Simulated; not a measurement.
## Run report: Ge2H5BrOF2, nudged elastic band

- system: Ge2H5BrOF2
- method: RKS PBE/def2-SVP

One setting was made poor on purpose. It belongs to a series of runs on one base structure; here: band between the two ends.

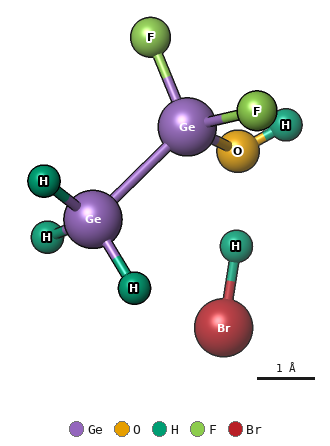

Fig. 1: The input geometry (ball-and-stick view, seen at a tilt). Sticks mark near contacts.

### The input
```yaml
crystal:
  periodic: [false, false, false]
  atoms:
    - { symbol: Ge, position_ang: [-0.041631, 0.198122, -0.072265] }
    - { symbol: O, position_ang: [-0.208685, -0.373046, 1.63544] }
    - { symbol: H, position_ang: [-1.134969, -0.596248, 1.858971] }
    - { symbol: Ge, position_ang: [2.231761, 0.008961, -0.930291] }
    - { symbol: H, position_ang: [2.504118, -1.483982, -1.19055] }
    - { symbol: H, position_ang: [2.249048, 0.833171, -2.238343] }
    - { symbol: H, position_ang: [3.171077, 0.61338, 0.131197] }
    - { symbol: F, position_ang: [-0.665931, 1.836287, -0.090123] }
    - { symbol: F, position_ang: [-1.258308, -0.700451, -0.961359] }
    - { symbol: Br, position_ang: [2.231307, -2.328902, 2.309767] }
    - { symbol: H, position_ang: [1.042712, -1.471893, 2.144855] }
basis:
  gaussian: { orbitals: def2-SVP }
hamiltonian:
  xc: pbe
neb:
  order_check: false
  images: 3
  f_tol: 0.05
  max_iterations: 60
  climbing: false
  final_atoms:
    - { symbol: Ge, position_ang: [0.07738559, -1.05386029, -0.15266827] }
    - { symbol: O, position_ang: [0.98598807, 0.63372315, 1.90046114] }
    - { symbol: H, position_ang: [0.04939474, 0.89581978, 1.77547389] }
    - { symbol: Ge, position_ang: [2.15722149, 0.00633383, -0.85734784] }
    - { symbol: H, position_ang: [2.4965215, -0.53087636, -2.27215874] }
    - { symbol: H, position_ang: [1.90205483, 1.52766608, -0.89589984] }
    - { symbol: H, position_ang: [3.24919119, -0.38647172, 0.15661062] }
    - { symbol: F, position_ang: [-1.19332713, 0.07349172, 0.35825715] }
    - { symbol: F, position_ang: [-0.73257743, -1.85764133, -1.48819529] }
    - { symbol: Br, position_ang: [0.20397688, -2.68479474, 1.51505634] }
    - { symbol: H, position_ang: [0.92466926, -0.08799113, 2.55770984] }
  initial_path:
    images:
      - { positions_ang: [[-0.041631, 0.198122, -0.072265], [-0.208685, -0.373046, 1.63544], [-1.134969, -0.596248, 1.858971], [2.231761, 0.008961, -0.930291], [2.504118, -1.483982, -1.19055], [2.249048, 0.833171, -2.238343], [3.171077, 0.61338, 0.131197], [-0.665931, 1.836287, -0.090123], [-1.258308, -0.700451, -0.961359], [2.231307, -2.328902, 2.309767], [1.042712, -1.471893, 2.144855]] }
      - { positions_ang: [[-0.0164435, 0.1165106, -0.02825886], [-0.10470379, -0.23023202, 1.88381726], [-1.02653434, -0.48116398, 2.1543116], [2.2533111, 0.01806236, -0.85269816], [2.61534755, -1.45814672, -1.11364188], [2.30751918, 0.83628546, -2.16519247], [3.18428977, 0.64138899, 0.21162743], [-0.70672199, 1.64525811, -0.27803455], [-1.03522779, -0.99133846, -0.79287198], [1.79729899, -2.25619124, 1.52809695], [0.85236381, -1.30503409, 2.05014366]] }
      - { positions_ang: [[0.008744, 0.03489919, 0.01574728], [-0.00072257, -0.08741804, 2.13219451], [-0.91809969, -0.36607997, 2.44965219], [2.27486121, 0.02716372, -0.77510532], [2.7265771, -1.43231145, -1.03673375], [2.36599035, 0.83939992, -2.09204193], [3.19750255, 0.66939799, 0.29205786], [-0.74751298, 1.45422921, -0.4659461], [-0.81214757, -1.28222593, -0.62438497], [1.36329099, -2.18348048, 0.7464269], [0.66201562, -1.13817517, 1.95543232]] }
      - { positions_ang: [[0.0430648, -0.50948055, -0.0684605], [0.49263275, 0.27315256, 2.01632783], [-0.43435247, 0.26486991, 2.11256304], [2.21604135, 0.01674878, -0.81622658], [2.6115493, -0.98159391, -1.65444625], [2.13402259, 1.183533, -1.49397088], [3.22334687, 0.14146314, 0.22433424], [-0.97042006, 0.76386047, -0.05384448], [-0.7723625, -1.56993363, -1.05629013], [0.78363393, -2.43413761, 1.13074162], [0.79334244, -0.61308315, 2.25657108]] }
      - { positions_ang: [[0.07738559, -1.05386029, -0.15266827], [0.98598807, 0.63372315, 1.90046114], [0.04939474, 0.89581978, 1.77547389], [2.15722149, 0.00633383, -0.85734784], [2.4965215, -0.53087636, -2.27215874], [1.90205483, 1.52766608, -0.89589984], [3.24919119, -0.38647172, 0.15661062], [-1.19332713, 0.07349172, 0.35825715], [-0.73257743, -1.85764133, -1.48819529], [0.20397688, -2.68479474, 1.51505634], [0.92466926, -0.08799113, 2.55770984]] }
```

Machine: 4 threads of Arm Neoverse V1, 24 GiB of memory available, shared host.

Command:
```bash
dft run input.yaml --threads 4 --pin off --max-ram 5120MiB --backend cpu --events-out ev --progress --plain --runs-dir out
```

### The program's output
```
Engine: dft, aarch64-unknown-linux-gnu
Functional definition: PBE
  parameter kappa = 0.804
  parameter beta = 0.06672455060314922
  exchange = pbe_x(kappa = kappa, mu = beta*pi^2/3)
  correlation = pbe_c(beta = beta)
1776 factors; their error is unknown
mean field evaluation 1: about -190576.2484 eV, gradient 7.4e1 eV
mean field evaluation 2: about -190532.4834 eV, gradient 1.7e2 eV
mean field evaluation 4: about -190584.2362 eV, gradient 1.6e1 eV
mean field evaluation 8: about -190584.6748 eV, gradient 2.9e-1 eV
mean field evaluation 16: about -190584.5335 eV, gradient 5.5e-4 eV
mean field -190584.53349285 eV, -7003.8524230257 hartree, gradient 5.7e-5 eV, S^2 0.000000; 0 other end points of the search recorded, 0 dependent functions left out
the calculation of the forces begins
reference -190584.53353376 eV, -7003.8524245292 hartree; 65, 65 occupied and 98, 98 virtual orbitals, 1776 factors
1776 factors; their error is unknown
mean field evaluation 32: about -190585.0244 eV, gradient 2.1e-2 eV
mean field -190585.02438243 eV, -7003.8704628849 hartree, gradient 3.8e-5 eV, S^2 0.000000; 0 other end points of the search recorded, 0 dependent functions left out
the calculation of the forces begins
reference -190585.02442262 eV, -7003.8704643620 hartree; 65, 65 occupied and 98, 98 virtual orbitals, 1776 factors
NEB end point (image 0): max|allowed force component| = 2.875e-2 eV/Å (the criterion of neb.relax_end_points is 1.000e-2)
NEB end point (image 4): max|allowed force component| = 9.634e-3 eV/Å (the criterion of neb.relax_end_points is 1.000e-2)
1776 factors; their error is unknown
mean field -190583.93637810 eV, -7003.8304794632 hartree, gradient 2.3e-5 eV, S^2 0.000000; 0 other end points of the search recorded, 0 dependent functions left out
the calculation of the forces begins
reference -190583.93641764 eV, -7003.8304809164 hartree; 65, 65 occupied and 98, 98 virtual orbitals, 1776 factors
1776 factors; their error is unknown
mean field evaluation 64: about -190582.6017 eV, gradient 3.7e-1 eV
mean field -190582.46131134 eV, -7003.7762717598 hartree, gradient 2.1e-5 eV, S^2 0.000000; 0 other end points of the search recorded, 0 dependent functions left out
the calculation of the forces begins
reference -190582.46135054 eV, -7003.7762732004 hartree; 65, 65 occupied and 98, 98 virtual orbitals, 1776 factors
1776 factors; their error is unknown
mean field -190582.57488990 eV, -7003.7804456950 hartree, gradient 4.7e-5 eV, S^2 0.000000; 0 other end points of the search recorded, 0 dependent functions left out
the calculation of the forces begins
reference -190582.57492886 eV, -7003.7804471264 hartree; 65, 65 occupied and 98, 98 virtual orbitals, 1776 factors
NEB iter   1: max|band force component| = 5.528e0 eV/Å  barrier→ = 2.0722 eV  barrier← = 2.5631 eV  Δτ_max = 0.2000 Å  (145 SCF iters)
these checks for a lower state are left out or cut short: starts, cluster_reference, orbital_swaps, neighbouring_geometries, increment
1776 factors; their error is unknown
mean field evaluation 96: about -190584.4989 eV, gradient 4.7e-1 eV
mean field -190584.35748017 eV, -7003.8459546789 hartree, gradient 2.4e-5 eV, S^2 0.000000; 0 other end points of the search recorded, 0 dependent functions left out
the calculation of the forces begins
reference -190584.35751986 eV, -7003.8459561374 hartree; 65, 65 occupied and 98, 98 virtual orbitals, 1776 factors
these checks for a lower state are left out or cut short: starts, cluster_reference, orbital_swaps, neighbouring_geometries, increment
1776 factors; their error is unknown
mean field -190583.30308577 eV, -7003.8072063993 hartree, gradient 9.7e-6 eV, S^2 0.000000; 0 other end points of the search recorded, 0 dependent functions left out
the calculation of the forces begins
reference -190583.30312478 eV, -7003.8072078331 hartree; 65, 65 occupied and 98, 98 virtual orbitals, 1776 factors
these checks for a lower state are left out or cut short: starts, cluster_reference, orbital_swaps, neighbouring_geometries, increment
1776 factors; their error is unknown
mean field -190584.22164204 eV, -7003.8409627198 hartree, gradient 1.7e-5 eV, S^2 0.000000; 0 other end points of the search recorded, 0 dependent functions left out
the calculation of the forces begins
reference -190584.22168201 eV, -7003.8409641885 hartree; 65, 65 occupied and 98, 98 virtual orbitals, 1776 factors
NEB iter   2: max|band force component| = 2.625e0 eV/Å  barrier→ = 1.2304 eV  barrier← = 1.7213 eV  Δτ_max = 0.1982 Å  (105 SCF iters)
[... from here on the SCF iterations and repeated set-up lines of each step are left out, up to the last step ...]
NEB iter   3: max|band force component| = 1.969e0 eV/Å  barrier→ = 0.8861 eV  barrier← = 1.3770 eV  Δτ_max = 0.2000 Å  (96 SCF iters)
NEB iter   4: max|band force component| = 1.542e0 eV/Å  barrier→ = 0.4903 eV  barrier← = 0.9812 eV  Δτ_max = 0.1984 Å  (98 SCF iters)
NEB iter   5: max|band force component| = 7.045e-1 eV/Å  barrier→ = 0.1938 eV  barrier← = 0.6847 eV  Δτ_max = 0.1431 Å  (97 SCF iters)
NEB iter   6: max|band force component| = 6.772e-1 eV/Å  barrier→ = 0.1327 eV  barrier← = 0.6236 eV  Δτ_max = 0.1169 Å  (88 SCF iters)
NEB iter   7: max|band force component| = 2.999e-1 eV/Å  barrier→ = 0.0953 eV  barrier← = 0.5862 eV  Δτ_max = 0.0945 Å  (89 SCF iters)
NEB iter   8: max|band force component| = 2.255e-1 eV/Å  barrier→ = 0.0789 eV  barrier← = 0.5698 eV  Δτ_max = 0.0414 Å  (86 SCF iters)
NEB iter   9: max|band force component| = 1.933e-1 eV/Å  barrier→ = 0.0673 eV  barrier← = 0.5582 eV  Δτ_max = 0.0926 Å  (81 SCF iters)
NEB iter  10: max|band force component| = 1.799e-1 eV/Å  barrier→ = 0.0529 eV  barrier← = 0.5438 eV  Δτ_max = 0.0510 Å  (84 SCF iters)
NEB iter  11: max|band force component| = 8.530e-2 eV/Å  barrier→ = 0.0496 eV  barrier← = 0.5405 eV  Δτ_max = 0.0186 Å  (81 SCF iters)
these checks for a lower state are left out or cut short: starts, cluster_reference, orbital_swaps, neighbouring_geometries, increment
1776 factors; their error is unknown
mean field -190584.48616647 eV, -7003.8506838135 hartree, gradient 6.0e-5 eV, S^2 0.000000; 0 other end points of the search recorded, 0 dependent functions left out
the calculation of the forces begins
reference -190584.48620675 eV, -7003.8506852934 hartree; 65, 65 occupied and 98, 98 virtual orbitals, 1776 factors
these checks for a lower state are left out or cut short: starts, cluster_reference, orbital_swaps, neighbouring_geometries, increment
1776 factors; their error is unknown
mean field -190584.48437218 eV, -7003.8506178743 hartree, gradient 8.0e-5 eV, S^2 0.000000; 0 other end points of the search recorded, 0 dependent functions left out
the calculation of the forces begins
reference -190584.48441196 eV, -7003.8506193362 hartree; 65, 65 occupied and 98, 98 virtual orbitals, 1776 factors
these checks for a lower state are left out or cut short: starts, cluster_reference, orbital_swaps, neighbouring_geometries, increment
1776 factors; their error is unknown
mean field -190584.95350191 eV, -7003.8678580738 hartree, gradient 8.9e-5 eV, S^2 0.000000; 0 other end points of the search recorded, 0 dependent functions left out
the calculation of the forces begins
reference -190584.95354230 eV, -7003.8678595583 hartree; 65, 65 occupied and 98, 98 virtual orbitals, 1776 factors
1776 factors; their error is unknown
mean field evaluation 320: about -190584.4862 eV, gradient 1.3e-3 eV
mean field -190584.48616647 eV, -7003.8506838134 hartree, gradient 6.0e-5 eV, S^2 0.000000; 1 other end points of the search recorded, 0 dependent functions left out
the calculation of the forces begins
reference -190584.48620675 eV, -7003.8506852934 hartree; 65, 65 occupied and 98, 98 virtual orbitals, 1776 factors
1776 factors; their error is unknown
mean field -190584.95350191 eV, -7003.8678580738 hartree, gradient 8.9e-5 eV, S^2 0.000000; 1 other end points of the search recorded, 0 dependent functions left out
the calculation of the forces begins
reference -190584.95354230 eV, -7003.8678595583 hartree; 65, 65 occupied and 98, 98 virtual orbitals, 1776 factors
1776 factors; their error is unknown
mean field evaluation 352: about -190584.6050 eV, gradient 3.6e0 eV
mean field -190584.48437218 eV, -7003.8506178743 hartree, gradient 8.0e-5 eV, S^2 0.000000; 1 other end points of the search recorded, 0 dependent functions left out
the calculation of the forces begins
reference -190584.48441196 eV, -7003.8506193363 hartree; 65, 65 occupied and 98, 98 virtual orbitals, 1776 factors
NEB iter  12: max|band force component| = 3.825e-2 eV/Å  barrier→ = 0.0491 eV  barrier← = 0.5400 eV  Δτ_max = 0.0000 Å  (170 SCF iters)
```

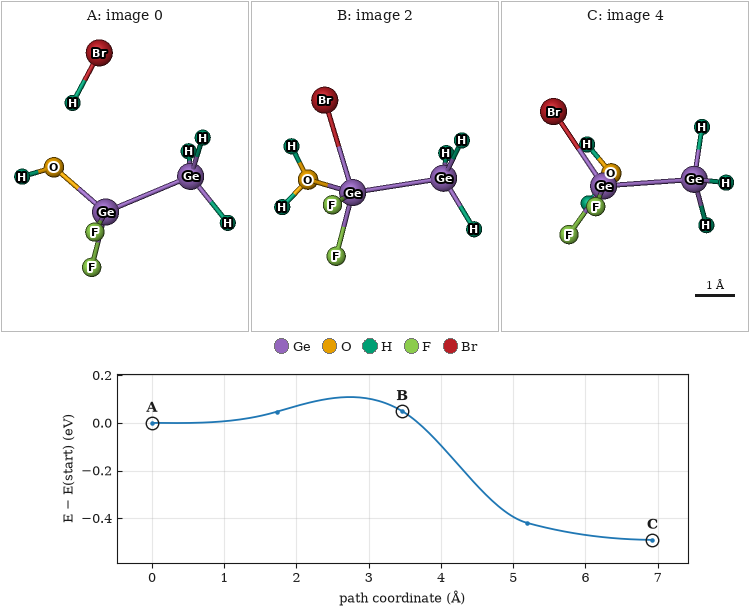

Fig. 2: Images of the last band (counted from 0; ball-and-stick, seen at a tilt) above the energy along the path; the line is a cubic interpolation that uses the forces. The highest image is number 2, 0.049 eV above the start and 0.540 eV above the end; the end lies 0.491 eV below the start. The path is 6.93 Å long. The band converged in 12 iterations.

```
Total energy: -190584.48441196 eV, -7003.8506193363 hartree
Atom 0 at     0.247978    -0.522072    -0.040422 Å, force     0.016910    -0.083903     0.039753 eV/Å
Atom 1 at     0.159683    -0.000694     2.084687 Å, force     0.059850     0.006695     0.031684 eV/Å
Atom 2 at    -0.740320     0.365364     2.218147 Å, force     0.013199     0.009427     0.017684 eV/Å
Atom 3 at     2.423780     0.105924    -0.937047 Å, force     0.020574     0.008250    -0.014333 eV/Å
Atom 4 at     2.950503    -1.160381    -1.647669 Å, force     0.026430     0.018766    -0.014830 eV/Å
Atom 5 at     2.307138     1.302704    -1.910397 Å, force    -0.013631     0.003362     0.005592 eV/Å
Atom 6 at     3.306590     0.463892     0.281344 Å, force    -0.001501     0.006238    -0.012319 eV/Å
Atom 7 at    -0.792647     0.935279    -0.007932 Å, force     0.005960    -0.064554     0.051715 eV/Å
Atom 8 at    -0.887944    -1.404149    -1.055172 Å, force     0.016060    -0.025046    -0.054399 eV/Å
Atom 9 at     0.929487    -2.638398     1.131994 Å, force    -0.068274     0.006370    -0.080497 eV/Å
Atom 10 at     0.216251    -0.912070     2.479765 Å, force    -0.075577     0.114395     0.029950 eV/Å
Dipole moment:     0.246811     0.377212     0.450153 e Å
this run last wrote the band of iteration 12 to [file]
```

### The last band as extended XYZ (Å, eV, eV/Å)
```
11
Properties=species:S:1:pos:R:3:forces:R:3 image=0 energy=-190584.53349
Ge   -0.0416    0.1981   -0.0723   -0.0089  -0.0001   0.0144
O    -0.2087   -0.3730    1.6354   -0.0036   0.0085  -0.0287
H    -1.1350   -0.5962    1.8590    0.0020  -0.0009   0.0064
Ge    2.2318    0.0090   -0.9303   -0.0091   0.0012   0.0000
H     2.5041   -1.4840   -1.1905    0.0011  -0.0063  -0.0012
H     2.2490    0.8332   -2.2383   -0.0004   0.0021  -0.0018
H     3.1711    0.6134    0.1312    0.0051   0.0026   0.0050
F    -0.6659    1.8363   -0.0901    0.0036  -0.0159  -0.0018
F    -1.2583   -0.7005   -0.9614    0.0090   0.0100   0.0068
Br    2.2313   -2.3289    2.3098   -0.0067   0.0066  -0.0006
H     1.0427   -1.4719    2.1449    0.0079  -0.0079   0.0015
11
Properties=species:S:1:pos:R:3:forces:R:3 image=1 energy=-190584.48617
Ge    0.0390    0.0102   -0.0413   -0.0241   0.0358  -0.0100
O    -0.0116   -0.0427    1.7720   -0.0071  -0.0118  -0.0141
H    -0.9111    0.1306    2.1170   -0.0157  -0.0174  -0.0109
Ge    2.3116    0.1065   -0.9174   -0.0052  -0.0007   0.0069
H     2.6691   -1.2618   -1.5280   -0.0214  -0.0084   0.0122
H     2.2930    1.2206   -1.9909    0.0103  -0.0051   0.0004
H     3.2309    0.4861    0.2617   -0.0025  -0.0022   0.0024
F    -0.9297    1.4237   -0.4141   -0.0031   0.0381  -0.0267
F    -0.9648   -1.2941   -0.6395   -0.0051   0.0197   0.0227
Br    1.6073   -2.7217    1.8512    0.0456  -0.0140   0.0461
H     0.7866   -1.5219    2.1266    0.0283  -0.0340  -0.0290
11
Properties=species:S:1:pos:R:3:forces:R:3 image=2 energy=-190584.48437
Ge    0.2480   -0.5221   -0.0404    0.0169  -0.0839   0.0398
O     0.1597   -0.0007    2.0847    0.0599   0.0067   0.0317
H    -0.7403    0.3654    2.2181    0.0132   0.0094   0.0177
Ge    2.4238    0.1059   -0.9370    0.0206   0.0083  -0.0143
H     2.9505   -1.1604   -1.6477    0.0264   0.0188  -0.0148
H     2.3071    1.3027   -1.9104   -0.0136   0.0034   0.0056
H     3.3066    0.4639    0.2813   -0.0015   0.0062  -0.0123
F    -0.7926    0.9353   -0.0079    0.0060  -0.0646   0.0517
F    -0.8879   -1.4041   -1.0552    0.0161  -0.0250  -0.0544
Br    0.9295   -2.6384    1.1320   -0.0683   0.0064  -0.0805
H     0.2163   -0.9121    2.4798   -0.0756   0.1144   0.0300
11
Properties=species:S:1:pos:R:3:forces:R:3 image=3 energy=-190584.95350
Ge    0.1384   -0.8033   -0.1323   -0.0051   0.0031  -0.0230
O     0.7608    0.2970    2.1459    0.0316   0.0119   0.0029
H    -0.1481    0.6640    2.1010    0.0365   0.0140  -0.0089
Ge    2.2828    0.0671   -0.9049    0.0136  -0.0009   0.0092
H     2.8792   -1.0523   -1.7932   -0.0080   0.0217   0.0102
H     1.9945    1.3261   -1.7581   -0.0145  -0.0055   0.0269
H     3.1998    0.3871    0.2926   -0.0117  -0.0059  -0.0017
F    -1.1507    0.3137    0.3635   -0.0212  -0.0652   0.0114
F    -0.6315   -1.4096   -1.5978    0.0179  -0.0143  -0.0309
Br    0.1542   -2.7242    1.2234   -0.0580   0.0191  -0.0099
H     0.6412   -0.5303    2.6572    0.0191   0.0219   0.0139
11
Properties=species:S:1:pos:R:3:forces:R:3 image=4 energy=-190585.02438
Ge    0.0774   -1.0539   -0.1527   -0.0036   0.0019   0.0007
O     0.9860    0.6337    1.9005   -0.0046  -0.0043   0.0025
H     0.0494    0.8958    1.7755    0.0096  -0.0047   0.0007
Ge    2.1572    0.0063   -0.8573   -0.0015  -0.0016  -0.0019
H     2.4965   -0.5309   -2.2722   -0.0001   0.0020   0.0004
H     1.9021    1.5277   -0.8959   -0.0011  -0.0006   0.0021
H     3.2492   -0.3865    0.1566    0.0005  -0.0002   0.0000
F    -1.1933    0.0735    0.3583    0.0018   0.0010   0.0019
F    -0.7326   -1.8576   -1.4882    0.0035  -0.0014  -0.0005
Br    0.2040   -2.6848    1.5151   -0.0002   0.0007   0.0014
H     0.9247   -0.0880    2.5577   -0.0044   0.0071  -0.0075
```

### Results in brief

```json
{"quantity": "outcome", "value": "converged"}
{"quantity": "highest image above the start", "value": "0.049 eV"}
{"quantity": "highest image above the end", "value": "0.540 eV"}
{"quantity": "wall time", "value": "99 s (CPU time 6.3 min)"}
{"quantity": "peak memory", "value": "0.3 GiB"}
```

### Remarks

A deliberately poor setting: few images. Whether the highest image is a saddle point, and of what order, was not checked.
